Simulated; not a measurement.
# MoIr3: a trial structure relaxed, part 2 of 2

The task: take a trial cell of MoIr3 to zero force and stress.

DFT PBE, scalar-relativistic, plane waves, PAW. The steps go on from the part before.

**4. Spin check on a coarse mesh**

Input file input.yaml:

```yaml
crystal:
  lattice:
    - [2.196664718, 1.2682449663, 3.645739915]
    - [-2.196664718, 1.2682449663, 3.645739915]
    - [0.0, -2.5364899326, 3.645739915]
  atoms:
    - { symbol: Mo, position: [0.0, 0.0, 0.0], spin: 1.0 }
    - { symbol: Ir, position: [0.7387547873, 0.7387547873, 0.7387547873], spin: 1.0 }
    - { symbol: Ir, position: [0.2612452127, 0.2612452127, 0.2612452127], spin: 1.0 }
    - { symbol: Ir, position: [0.5, 0.5, 0.5], spin: 1.0 }
basis:
  ecutwfc: 420
kpoints:
  mp_grid: { grid: [6, 6, 6] }
hamiltonian:
  xc: pbe
scf:
  occupations: { method: gaussian, width: 0.1 }
  lower_state_search: "off"
output:
  forces: true
  stress: true
  eigenvalues: true
  populations: true
magnetization:
  spin_polarized: true
```

On the command line:

```
dft run input.yaml --threads 1 --pin off --max-ram 2560MiB --backend cpu --events-out ev --progress --plain --runs-dir out
```

Log, cut to the lines that bear on the results:

```text
[...]
SCF converged after 16 iterations
Magnetization: 0.0000 μB (32.5000 up, 32.5000 down)
Absolute magnetization: 0.0000 μB (∫|ρ↑−ρ↓|, with the PAW one-centre terms)
Spin contamination: 0.0000 ħ² per cell (⟨S²⟩ above its minimum at these occupations)
[...]
        0.180680       0.000000       0.000000
        0.000000       0.180680      -0.000000
        0.000000       0.000000       0.060259
  P = ⅓ Tr σ = 0.1405 GPa (1.405 kbar)
--- Band table (eV; the first three rows and the last of 64) ---
[...]
--- Löwdin populations: 4 sites ---
  site symbol       q [e]    m [muB]
     0     Mo     14.0600    -0.0000
     1     Ir     16.7329    -0.0000
     2     Ir     16.7329    -0.0000
     3     Ir     16.8397     0.0000
  spilling = 0.009761 (of n_electrons = 65.000000)
```

Run time: 21 s. Hardware: 1 thread of Intel Xeon Platinum 8259CL at 2.50GHz (Skylake/Cascade Lake), shared host; peak memory 0.48 GiB.

Per atom:

```
atom  Löwdin electrons
 Mo1             14.06
 Ir2             16.73
 Ir3             16.73
 Ir4             16.84
```

The Löwdin counts miss 0.63 of the 65 electrons, which the atomic orbitals do not span, so they are no charges.

The same cell is solved with trial moments on Ir and Mo. The largest site moment that stays is 0.00 μB and the cell's total 0.00 μB. The workflow keeps spin only above 0.25 μB on a site, so the next run goes without spin.

**5. Relaxation on the finer mesh**

The end of the coarse run is made exact in the group found at a tolerance of 0.06 Å and reduced to its primitive cell.

Input file input.yaml:

```yaml
crystal:
  lattice:
    - [2.196664718, 1.2682449663, 3.645739915]
    - [-2.196664718, 1.2682449663, 3.645739915]
    - [0.0, -2.5364899326, 3.645739915]
  atoms:
    - { symbol: Mo, position: [0.0, 0.0, 0.0] }
    - { symbol: Ir, position: [0.7387547873, 0.7387547873, 0.7387547873] }
    - { symbol: Ir, position: [0.2612452127, 0.2612452127, 0.2612452127] }
    - { symbol: Ir, position: [0.5, 0.5, 0.5] }
basis:
  ecutwfc: 420
kpoints:
  mp_grid: { grid: [12, 12, 12] }
hamiltonian:
  xc: pbe
scf:
  occupations: { method: gaussian, width: 0.1 }
output:
  forces: true
  stress: true
  eigenvalues: true
  write_density: true
  write_potential: true
  elf: true
  volumetric_format: npy
relax:
  adjacent_minimum: "off"
  f_tol: 0.01
  max_steps: 80
  cell: { stress_tol: 0.05 }
```

On the command line:

```
dft run input.yaml --threads 1 --pin off --max-ram 2560MiB --backend cpu --events-out ev --progress --plain --runs-dir out
```

Log:

```text
Warning: RAYON_NUM_THREADS=1 ignored (pool sized by the plan → 1); use --threads N
Engine: dft, x86_64-unknown-linux-gnu
Pseudopotentials: kind: paw
Pseudopotential: Mo, paw, valence charge 14, recommended cutoff 420 eV (normal), Mo.paw
Pseudopotential: Ir, paw, valence charge 17, recommended cutoff 420 eV (normal), Ir.paw
Functional definition: PBE
  parameter kappa = 0.804
  parameter beta = 0.06672455060314922
  exchange = pbe_x(kappa = kappa, mu = beta*pi^2/3)
  correlation = pbe_c(beta = beta)
Crystal: 4 atoms, lattice volume = 60.940 Å³
Basis set: ecut = 420 eV, 1243 PW (Γ), exchange–correlation on 60×60×60 points (8 copies of the dense FFT grid, shifted against one another)
Bands: 39, of which v1, the nominal top of the filled ones, is band 33 counted from 1 (32 counted from 0)
Symmetry: 12 space group operations
Space group: R-3m (ITA 166), of the structure as read, at distance tolerance 3.9e-5 Å
k-points: 189 of 1728
Non-local potential: Mo, projectors of the file, l = 0: 3, l = 1: 2, l = 2: 2, l = 3: 1
Non-local potential: Ir, projectors of the file, l = 0: 3, l = 1: 2, l = 2: 2, l = 3: 1
PAW form: soft (Blöchl's): semilocal exchange-correlation on the pseudo side does not see the compensation charge
PAW one-centre angular grid: Mo, 590 points (default); XC on 64 Gauss nodes
PAW one-centre angular grid: Ir, 590 points (default); XC on 64 Gauss nodes
Initial density: superposition of atomic densities (neutral atoms: chi_scale 0, normalization atom), corrected by the library's trained network
Initial wavefunctions: pseudopotential atomic-orbital guess
Functional: x = pbe(κ = 0.804, μ = 0.2195149727645171), c = pbe(β = 0.06672455060314922)
SCF iter   1: F=—  HF=-40760.734597 eV  |F-HF|=—  |Δ(HF+E_count)|=         —  Δρ=1.06e-2  dr2=8.09e-2  ethr=1.77e-3  ⟨swp⟩=5.2  Hψ=24092  notcnv=0
preconditioner: auto → Kerker (q_TF=auto, 2.758 Å⁻¹)  [metal: Δε(μ)=0.007 eV  Ē_g=5.400 eV  σ=0.100 eV  W_gap=0.04  n_scr=14 (ndim 8)  ℏωp=27.3 eV  f_vac=0.000  D(μ)=3.44/eV (n_scr^D=26)]
SCF iter   2: F=—  HF=-40760.733861 eV  |F-HF|=—  |Δ(HF+E_count)|=   7.35e-4  Δρ=5.47e-3  dr2=2.04e-2  ethr=1.24e-4  ⟨swp⟩=1.0  Hψ=8883  notcnv=0
SCF iter   3: F=—  HF=-40760.733220 eV  |F-HF|=—  |Δ(HF+E_count)|=   6.41e-4  Δρ=5.50e-4  dr2=1.40e-4  ethr=3.14e-5  ⟨swp⟩=1.6  Hψ=7368  notcnv=0
SCF iter   4: F=—  HF=-40760.733244 eV  |F-HF|=—  |Δ(HF+E_count)|=   2.33e-5  Δρ=1.05e-4  dr2=6.17e-6  ethr=2.15e-7  ⟨swp⟩=2.0  Hψ=10034  notcnv=0
SCF iter   5: F=—  HF=-40760.733244 eV  |F-HF|=—  |Δ(HF+E_count)|=   4.24e-8  Δρ=2.32e-5  dr2=3.38e-7  ethr=9.50e-9  ⟨swp⟩=2.6  Hψ=11498  notcnv=0
SCF iter   6: F=-40760.733244 eV  HF=-40760.733244 eV  |F-HF|=3.33e-9  |Δ(HF+E_count)|=   3.69e-8  Δρ=5.06e-6  dr2=1.27e-8  ethr=1.54e-10  ⟨swp⟩=10.2  Hψ=44154  notcnv=0
SCF 1 converged in 6 iterations: F = -40760.733244 eV  dr2 = 1.27e-8
relax step   1: F+E_penalty+E_count = -40760.73324369 eV  Δ(F+E_penalty+E_count) = +0.000e0 eV  max|allowed force component| = 4.547e-2 eV/Å  Δτ_max = 0.0000 Å  P = +0.175 GPa  Ω = 60.940 Å³  (6 SCF iters, dr2 threshold 1.00e-7 eV, accepted)
Crystal: 4 atoms, lattice volume = 61.126 Å³
Initial density: handed on by an earlier stage of this run
Initial wavefunctions: those handed on with the density
iter 1 solved again at ethr=9.53e-7 eV; its pass at ethr=3.10e-3 eV (dr2=6.19e-4 eV) is discarded
SCF iter   1: F=—  HF=-40760.733521 eV  |F-HF|=—  |Δ(HF+E_count)|=         —  Δρ=7.84e-4  dr2=6.11e-4  ethr=9.53e-7  ⟨swp⟩=2.5  Hψ=27755  notcnv=0
preconditioner: auto → Kerker (q_TF=auto, 2.756 Å⁻¹)  [metal: Δε(μ)=0.002 eV  Ē_g=5.361 eV  σ=0.100 eV  W_gap=0.01  n_scr=14 (ndim 8)  ℏωp=27.3 eV  f_vac=0.000  D(μ)=3.59/eV (n_scr^D=26)]
SCF iter   2: F=—  HF=-40760.733455 eV  |F-HF|=—  |Δ(HF+E_count)|=   6.59e-5  Δρ=4.36e-4  dr2=2.06e-4  ethr=9.40e-7  ⟨swp⟩=1.0  Hψ=7371  notcnv=0
SCF iter   3: F=—  HF=-40760.733417 eV  |F-HF|=—  |Δ(HF+E_count)|=   3.80e-5  Δρ=6.59e-5  dr2=4.31e-6  ethr=3.17e-7  ⟨swp⟩=2.4  Hψ=10208  notcnv=0
SCF iter   4: F=—  HF=-40760.733412 eV  |F-HF|=—  |Δ(HF+E_count)|=   4.44e-6  Δρ=1.43e-5  dr2=1.20e-7  ethr=6.63e-9  ⟨swp⟩=2.0  Hψ=10327  notcnv=0
iter 5 did not close the SCF: its close was put off for the readings that it lacked (scf_convergence_deferred on its scf_iter line)
SCF iter   5: F=-40760.733412 eV  HF=-40760.733412 eV  |F-HF|=1.24e-9  |Δ(HF+E_count)|=   4.59e-9  Δρ=2.65e-6  dr2=3.87e-9  ethr=1.85e-10  ⟨swp⟩=1.2  Hψ=7474  notcnv=0
SCF iter   6: F=-40760.733412 eV  HF=-40760.733412 eV  |F-HF|=5.09e-11  |Δ(HF+E_count)|=  3.78e-10  Δρ=5.42e-7  dr2=1.60e-10  ethr=5.96e-12  ⟨swp⟩=4.4  Hψ=37285  notcnv=0
SCF 2 converged in 6 iterations: F = -40760.733412 eV  dr2 = 1.60e-10
relax step   2: F+E_penalty+E_count = -40760.73341239 eV  Δ(F+E_penalty+E_count) = -1.687e-4 eV  max|allowed force component| = 1.529e-2 eV/Å  Δτ_max = 0.0071 Å  P = -0.524 GPa  Ω = 61.126 Å³  energy of the carried Pulay correction = -7.925e-5 eV  (6 SCF iters, dr2 threshold 1.29e-7 eV, accepted)
Crystal: 4 atoms, lattice volume = 61.044 Å³
iter 1 solved again at ethr=1.46e-8 eV; its pass at ethr=3.10e-3 eV (dr2=9.52e-6 eV) is discarded
SCF iter   1: F=—  HF=-40760.733648 eV  |F-HF|=—  |Δ(HF+E_count)|=         —  Δρ=1.34e-4  dr2=1.16e-5  ethr=1.46e-8  ⟨swp⟩=3.1  Hψ=32045  notcnv=0
preconditioner: auto → Kerker (q_TF=auto, 2.757 Å⁻¹)  [metal: Δε(μ)=0.004 eV  Ē_g=5.373 eV  σ=0.100 eV  W_gap=0.02  n_scr=14 (ndim 8)  ℏωp=27.3 eV  f_vac=0.000  D(μ)=3.58/eV (n_scr^D=26)]
SCF iter   2: F=—  HF=-40760.733644 eV  |F-HF|=—  |Δ(HF+E_count)|=   4.26e-6  Δρ=7.52e-5  dr2=4.04e-6  ethr=1.46e-8  ⟨swp⟩=1.0  Hψ=7371  notcnv=0
iter 3 did not close the SCF: its close was put off for the readings that it lacked (scf_convergence_deferred on its scf_iter line)
SCF iter   3: F=-40760.733642 eV  HF=-40760.733642 eV  |F-HF|=1.08e-7  |Δ(HF+E_count)|=   1.02e-6  Δρ=1.29e-5  dr2=1.64e-7  ethr=6.22e-9  ⟨swp⟩=2.0  Hψ=10354  notcnv=0
iter 4 did not close the SCF: its close was put off for the readings that it lacked (scf_convergence_deferred on its scf_iter line)
SCF iter   4: F=-40760.733642 eV  HF=-40760.733642 eV  |F-HF|=3.78e-10  |Δ(HF+E_count)|=   3.55e-8  Δρ=2.32e-6  dr2=1.93e-9  ethr=2.52e-10  ⟨swp⟩=2.0  Hψ=10384  notcnv=0
iter 5 did not close the SCF: its close was put off for the readings that it lacked (scf_convergence_deferred on its scf_iter line)
SCF iter   5: F=-40760.733642 eV  HF=-40760.733642 eV  |F-HF|=5.09e-11  |Δ(HF+E_count)|=  1.46e-11  Δρ=5.37e-7  dr2=1.69e-10  ethr=2.97e-12  ⟨swp⟩=2.7  Hψ=12723  notcnv=0
SCF iter   6: F=-40760.733642 eV  HF=-40760.733642 eV  |F-HF|=0.00e0  |Δ(HF+E_count)|=  2.91e-11  Δρ=8.77e-8  dr2=3.90e-12  ethr=1.00e-12  ⟨swp⟩=4.3  Hψ=31133  notcnv=0
SCF 3 converged in 6 iterations: F = -40760.733642 eV  dr2 = 3.90e-12
relax step   3: F+E_penalty+E_count = -40760.73364246 eV  Δ(F+E_penalty+E_count) = -2.301e-4 eV  max|allowed force component| = 6.856e-3 eV/Å  Δτ_max = 0.0008 Å  P = -0.100 GPa  Ω = 61.044 Å³  energy of the carried Pulay correction = -4.437e-5 eV  (6 SCF iters, dr2 threshold 4.00e-7 eV, accepted)
Crystal: 4 atoms, lattice volume = 61.030 Å³
iter 1 solved again at ethr=1.96e-8 eV; its pass at ethr=3.10e-3 eV (dr2=1.27e-5 eV) is discarded
SCF iter   1: F=—  HF=-40760.733669 eV  |F-HF|=—  |Δ(HF+E_count)|=         —  Δρ=1.26e-4  dr2=1.37e-5  ethr=1.96e-8  ⟨swp⟩=3.0  Hψ=30444  notcnv=0
preconditioner: auto → Kerker (q_TF=auto, 2.757 Å⁻¹)  [metal: Δε(μ)=0.001 eV  Ē_g=5.375 eV  σ=0.100 eV  W_gap=0.01  n_scr=14 (ndim 8)  ℏωp=27.3 eV  f_vac=0.000  D(μ)=3.57/eV (n_scr^D=26)]
SCF iter   2: F=—  HF=-40760.733664 eV  |F-HF|=—  |Δ(HF+E_count)|=   4.31e-6  Δρ=6.90e-5  dr2=4.56e-6  ethr=1.96e-8  ⟨swp⟩=1.0  Hψ=7371  notcnv=0
SCF iter   3: F=—  HF=-40760.733663 eV  |F-HF|=—  |Δ(HF+E_count)|=   1.08e-6  Δρ=1.13e-5  dr2=1.19e-7  ethr=7.01e-9  ⟨swp⟩=2.1  Hψ=9947  notcnv=0
iter 4 did not close the SCF: its close was put off for the readings that it lacked (scf_convergence_deferred on its scf_iter line)
SCF iter   4: F=-40760.733663 eV  HF=-40760.733663 eV  |F-HF|=3.06e-10  |Δ(HF+E_count)|=   3.61e-8  Δρ=2.02e-6  dr2=1.45e-9  ethr=1.83e-10  ⟨swp⟩=2.0  Hψ=10231  notcnv=0
iter 5 did not close the SCF: its close was put off for the readings that it lacked (scf_convergence_deferred on its scf_iter line)
SCF iter   5: F=-40760.733663 eV  HF=-40760.733663 eV  |F-HF|=6.55e-11  |Δ(HF+E_count)|=  5.82e-11  Δρ=3.98e-7  dr2=1.20e-10  ethr=2.23e-12  ⟨swp⟩=2.5  Hψ=12046  notcnv=0
SCF iter   6: F=-40760.733663 eV  HF=-40760.733663 eV  |F-HF|=7.28e-12  |Δ(HF+E_count)|=  2.91e-11  Δρ=7.79e-8  dr2=2.18e-12  ethr=1.00e-12  ⟨swp⟩=4.2  Hψ=31081  notcnv=0
SCF 4 converged in 6 iterations: F = -40760.733663 eV  dr2 = 2.18e-12
relax step   4: F+E_penalty+E_count = -40760.73366333 eV  Δ(F+E_penalty+E_count) = -2.087e-5 eV  max|allowed force component| = 3.172e-4 eV/Å  Δτ_max = 0.0011 Å  P = +0.004 GPa  Ω = 61.030 Å³  energy of the carried Pulay correction = -3.818e-5 eV  (6 SCF iters, accepted)
Initial wavefunctions: pseudopotential atomic-orbital guess (no wavefunctions were taken with the density)
iter 1 solved again at ethr=9.35e-8 eV; its pass at ethr=3.10e-3 eV (dr2=6.08e-5 eV) is discarded
SCF iter   1: F=—  HF=-40760.733709 eV  |F-HF|=—  |Δ(HF+E_count)|=         —  Δρ=1.18e-5  dr2=5.33e-9  ethr=9.35e-8  ⟨swp⟩=3.0  Hψ=42175  notcnv=0
eigensolver tolerance schedule: the retry pair's looser diagonalisation over-reported the residual by 11399.79 of it (diagonalisation noise at 0.52 of the residual, at the tolerance the schedule requests for it); recorded, not acted on — ethr = c·dr2/N_el stays at c = 1.0e-1
SCF iter   2: F=—  HF=-40760.733706 eV  |F-HF|=—  |Δ(HF+E_count)|=   2.16e-6  Δρ=6.02e-6  dr2=1.23e-9  ethr=8.20e-12  ⟨swp⟩=3.0  Hψ=15318  notcnv=0
SCF iter   3: F=—  HF=-40760.733706 eV  |F-HF|=—  |Δ(HF+E_count)|=   3.09e-8  Δρ=7.20e-7  dr2=4.54e-11  ethr=1.89e-12  ⟨swp⟩=2.5  Hψ=12500  notcnv=0
iter 4 did not close the SCF: its close was put off for the readings that it lacked (scf_convergence_deferred on its scf_iter line)
SCF iter   4: F=-40760.733706 eV  HF=-40760.733706 eV  |F-HF|=7.28e-12  |Δ(HF+E_count)|=  3.78e-10  Δρ=9.12e-8  dr2=3.87e-12  ethr=1.00e-12  ⟨swp⟩=1.0  Hψ=7371  notcnv=0
iter 5 did not close the SCF: its close was put off for the readings that it lacked (scf_convergence_deferred on its scf_iter line)
SCF iter   5: F=-40760.733706 eV  HF=-40760.733706 eV  |F-HF|=2.18e-11  |Δ(HF+E_count)|=  1.46e-11  Δρ=1.74e-8  dr2=1.18e-13  ethr=1.00e-12  ⟨swp⟩=1.0  Hψ=7371  notcnv=0
iter 6 did not close the SCF: its close was put off for the readings that it lacked (scf_convergence_deferred on its scf_iter line)
SCF iter   6: F=-40760.733706 eV  HF=-40760.733706 eV  |F-HF|=1.46e-11  |Δ(HF+E_count)|=  1.46e-11  Δρ=2.10e-9  dr2=1.96e-15  ethr=1.00e-12  ⟨swp⟩=1.0  Hψ=7371  notcnv=0
iter 7 did not close the SCF: its close was put off for the readings that it lacked (scf_convergence_deferred on its scf_iter line)
SCF iter   7: F=-40760.733706 eV  HF=-40760.733706 eV  |F-HF|=1.46e-11  |Δ(HF+E_count)|=  1.46e-11  Δρ=3.37e-10  dr2=4.37e-17  ethr=1.00e-12  ⟨swp⟩=1.0  Hψ=7371  notcnv=0
SCF iter   8: F=-40760.733706 eV  HF=-40760.733706 eV  |F-HF|=0.00e0  |Δ(HF+E_count)|=  1.46e-11  Δρ=6.44e-11  dr2=2.89e-18  ethr=1.00e-12  ⟨swp⟩=1.0  Hψ=15503  notcnv=0
SCF 5 converged in 8 iterations: F = -40760.733706 eV  dr2 = 2.89e-18
relax step   5: F+E_penalty+E_count = -40760.73370649 eV  Δ(F+E_penalty+E_count) = -4.316e-5 eV  max|allowed force component| = 3.312e-4 eV/Å  Δτ_max = 0.0000 Å  P = +0.003 GPa  Ω = 61.030 Å³  stress off target by 1.07e-2 GPa  SCF on the basis re-selected at this cell (its energy is not comparable with the rows above)  (8 SCF iters)
basis re-selected at this cell: Δ(F+E_penalty+E_count) = -4.316e-5 eV, ΔP = -0.001 GPa vs the last step (what re-selecting the basis moved, of the pressure what is left beyond the Pulay correction that the steps carried, after the strain that the cell walked since its last selection, with what the two solves' SCF thresholds leave and, on support functions, any second-order correction that the steps lacked; it is no measure of the basis error at this ecutwfc). This SCF's stress stands 1.07e-2 GPa from its target on what of the cell is left free (relax.cell.stress_tol is 5.00e-2 GPa) and its largest allowed force component is 3.31e-4 eV/Å (relax.f_tol is 1.00e-2 eV/Å): within both
SCF converged after 8 iterations
Free energy (F): -40760.733706 eV
Harris-Foulkes:  -40760.733706 eV  (|F-HF|=0.00e0)
Internal energy: -40760.715861 eV  (E = F + TS)
E sigma→0 (E₀):  -40760.724784 eV
Entropy (-TS):   -0.017845 eV (-4.461 meV/atom)
Fermi energy:    22.958916 eV
--- Per-component energies (eV) ---
  E_band       = -395.871563
  E_kinetic    = 2307.715257
  E_local      = -4313.248050  (includes V_loc(G=0)·N_el)
  E_nonlocal   = 361.583746
  E_hartree    = 1607.573655
  E_xc         = -985.838520
  E_vxc        = -1127.148028  (∫ρ·V_xc dr)
  E_paw        = -30871.733013  (= ΣΔE_a)
  E_vpaw       = -839.922027  (= ΣTr[D̂ρ^β])
  E_aug_tail   = 0.000228  (compensation charges beyond the density's cutoff)
  E_ewald      = -8866.769165
  E_smearing   = -0.017845  (= −TS)
  E_closure    = -0.000000  (closes the sum)
  Σ components = -40760.733706   (vs F -40760.733706, Δ=0.00e0)
--- Forces (eV/Å), atoms counted from 1 ---
  atom   1  Mo     0.00000000     0.00000000     0.00000000
  atom   2  Ir    -0.00000000     0.00000000    -0.00033124
  atom   3  Ir     0.00000000    -0.00000000     0.00033124
  atom   4  Ir    -0.00000000     0.00000000    -0.00000000
  max |Σ_I F_I| component: 1.39e-17 eV/Å
--- Stress (GPa, compression-positive) ---
       -0.001290       0.000000      -0.000000
        0.000000      -0.001290      -0.000000
       -0.000000      -0.000000       0.010694
  P = ⅓ Tr σ = 0.0027 GPa (0.027 kbar)
--- Band table (eV; the first three rows and the last of 189) ---
  k-point 0: bands = ["-69.3690", "-69.3553", "-68.9926", "-38.6347", "-26.3934", "-26.3230", "-26.2854", "-26.2854", "-26.2360", "-26.2360", "-25.8434", "-25.8132", "-25.8132", "-12.6977", "-12.6977", "-12.6912", "13.3350", "16.4900", "16.4900", "18.6126", "18.6681", "18.6681", "18.8994", "18.9540", "18.9540", "19.8977", "20.0788", "20.0788", "22.5792", "22.5792", "22.7554", "22.7554", "24.4478", "24.4478", "24.9505", "25.0126", "25.0126", "27.8358", "30.3608"]
  k-point 1: bands = ["-69.3687", "-69.3555", "-68.9927", "-38.6348", "-26.3978", "-26.3239", "-26.2855", "-26.2853", "-26.2372", "-26.2296", "-25.8440", "-25.8133", "-25.8121", "-12.6985", "-12.6974", "-12.6911", "13.4498", "16.5547", "16.5611", "18.3435", "18.5243", "18.5894", "18.9938", "19.0255", "19.1147", "19.8850", "20.0530", "20.1819", "22.5005", "22.5098", "22.7759", "22.7895", "24.3879", "24.4024", "24.5760", "24.8786", "24.9505", "28.0398", "30.1505"]
  k-point 2: bands = ["-69.3678", "-69.3560", "-68.9931", "-38.6351", "-26.4079", "-26.3273", "-26.2849", "-26.2814", "-26.2408", "-26.2173", "-25.8470", "-25.8123", "-25.8092", "-12.7005", "-12.6965", "-12.6907", "13.7830", "16.7354", "16.7689", "17.9528", "18.3951", "18.4783", "19.0966", "19.1081", "19.1223", "19.7995", "19.9696", "20.4902", "22.3507", "22.3775", "22.7134", "22.8266", "23.5828", "24.2671", "24.2767", "24.6721", "24.8003", "28.5440", "29.8208"]
  k-point 188: bands = ["-69.3642", "-69.3572", "-68.9955", "-38.6354", "-26.3914", "-26.3260", "-26.3260", "-26.2743", "-26.2171", "-26.2171", "-25.8953", "-25.7910", "-25.7910", "-12.6979", "-12.6971", "-12.6971", "16.5167", "16.5834", "17.6357", "18.0930", "18.0930", "18.3101", "18.3101", "18.6869", "18.6869", "19.3784", "19.3784", "19.5257", "22.5799", "22.5799", "23.1258", "23.1258", "23.3336", "23.3336", "23.7953", "23.7953", "24.1012", "24.2655", "29.7364"]
--- Relaxed structure (4 steps of the walk, 4 accepted, 1 SCFs on fresh bases) ---
  F+E_penalty+E_count = -40760.73370649 eV   max|allowed force component| = 3.312e-4 eV/Å   (the final SCF, on the basis selected at the relaxed cell)
  cell:  # Å, volume = 61.0295 Å³
    - [2.1965078324439684, 1.2681543883386464, 3.6516044292510377]
    - [-2.1965078324439684, 1.2681543883386464, 3.6516044292510377]
    - [-1.4921923846404078e-33, -2.5363087766772927, 3.6516044292510377]
  atoms:
    - { symbol: Mo, position: [-6.691247716425175e-20, -6.691247716425175e-20, -6.691247716425179e-20] }
    - { symbol: Ir, position: [0.7379340269290615, 0.7379340269290615, 0.7379340269290615] }
    - { symbol: Ir, position: [0.26206597307093843, 0.26206597307093843, 0.26206597307093843] }
    - { symbol: Ir, position: [0.49999999999999994, 0.49999999999999994, 0.49999999999999994] }
```

It took 2.4 min on 1 thread of Intel Xeon Platinum 8259CL at 2.50GHz (Skylake/Cascade Lake), shared host; peak memory 0.66 GiB.

Step by step:

| step | energy from step 1 (eV/cell) | largest force component (eV/Å) | pressure (GPa) | volume (Å³) |
| --- | --- | --- | --- | --- |
| 1 | 0.0000 | 0.0455 | 0.18 | 60.94 |
| 2 | -0.0002 | 0.0153 | -0.52 | 61.13 |
| 3 | -0.0004 | 0.0069 | -0.10 | 61.04 |
| 4 | -0.0004 | 0.0003 | 0.00 | 61.03 |
| 5 | -0.0005 | 0.0003 | 0.00 | 61.03 |

Step 1 is the start. Step 5 repeats the geometry before it on a plane-wave basis chosen anew for that cell, so its energy need not be comparable with the rows above.

Lengths and angles in the start's conventional setting:

|  | before | after | change |
| --- | --- | --- | --- |
| a (Å) | 4.393 | 4.393 | 0.0 % |
| b (Å) | 4.393 | 4.393 | 0.0 % |
| c (Å) | 10.937 | 10.955 | +0.2 % |
| volume (Å³/atom) | 15.24 | 15.26 | +0.1 % |
| shortest distance (Å) | 2.611 | 2.607 | -0.2 % |
| space group (0.01 Å) | R-3m | R-3m | same |

Forces and stress were held to the start's 12 operations: a distortion of lower symmetry was not tested.

The maps below are laid out on this run's own conventional cell (a, b, c = 4.393, 4.393, 10.955 Å).

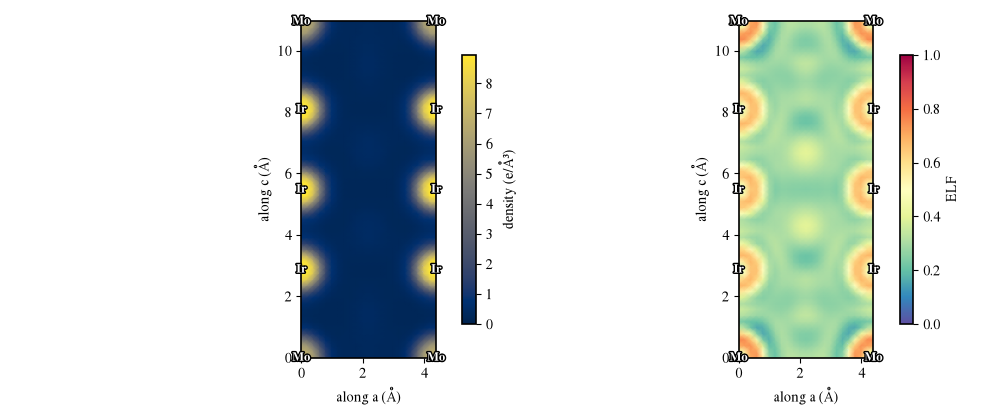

Density (left) and ELF (right) in a lattice plane of the grid's cell (edges 4.39 and 10.95 Å, at 0.000 of the third edge), which holds Mo and Ir. Only atoms in the plane are labelled. Both are smooth fields of the valence electrons: close to the nuclei they are not physical.

**6. Summary of results**

The summary covers parts 1 to 2. Changes of volume or cell count from the first structure of part 1.

| quantity | value |
| --- | --- |
| symmetry at the end (tolerance 0.05 Å) | space group R-3m (No. 166) |
| conventional cell | a = 4.393 Å, b = 4.393 Å, c = 10.955 Å, α = 90.00°, β = 90.00°, γ = 120.00° |
| volume | 15.26 Å³/atom |
| energy over the elements | +0.31 eV/atom |
| gap on the mesh | none (metal) |

In words: The space group R-3m (No. 166) is kept, and the volume per atom shrinks by 8.0 % from the first guess. The formation energy is positive, so the separate elements lie lower. No finished test with a distortion of lower symmetry is shown, so the end may be a saddle point. Spin-orbit coupling is left out for Ir. Other magnetic orders were not searched.
